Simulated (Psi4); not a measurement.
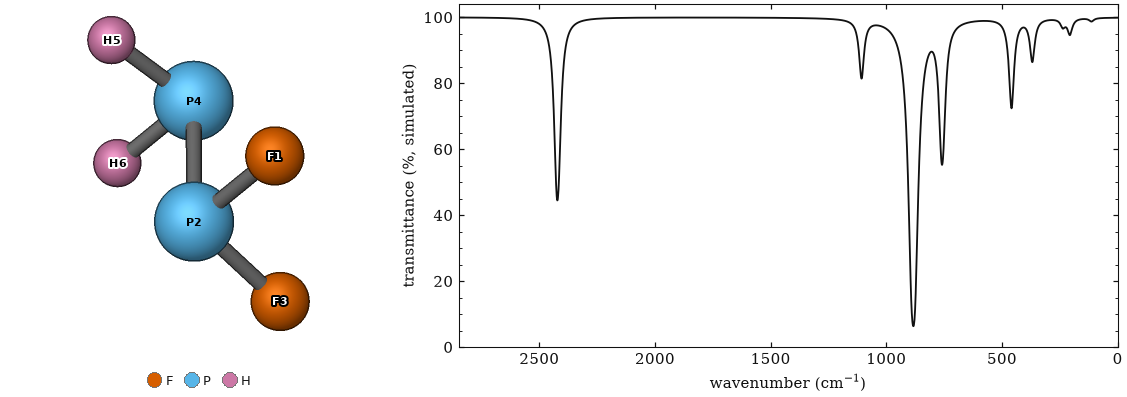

Infrared spectrum of P₂H₂F₂, SMILES FP(F)P. Unscaled harmonic wavenumbers and double-harmonic intensities, M06-2X/def2-SVP in Psi4, at a geometry relaxed at this level, isolated molecule. Lorentzian lines of 24 cm⁻¹ full width. Close modes add up in the curve.

> Which lines are the most intense?

879.9 cm⁻¹ (140.6 km/mol), 887.2 cm⁻¹ (117.7 km/mol) and 2424.8 cm⁻¹ (45.4 km/mol).

> List the modes.

```
  cm⁻¹  km/mol
 113.1     0.9
 206.4     4.3
 236.7     2.1
 368.9    11.9
 458.8    27.2
 753.9    21.8
 761.8    31.7
 879.9   140.6
 887.2   117.7
1107.1    16.9
2416.9    31.3
2424.8    45.4
```

Caveats: double-zeta basis.

Cost: the Psi4 run behind this (6 atoms in its input) took 4.9 min (wall time) on one thread of Intel Xeon Platinum 8259CL (Skylake/Cascade Lake). The host was shared with other jobs, which can slow a run.
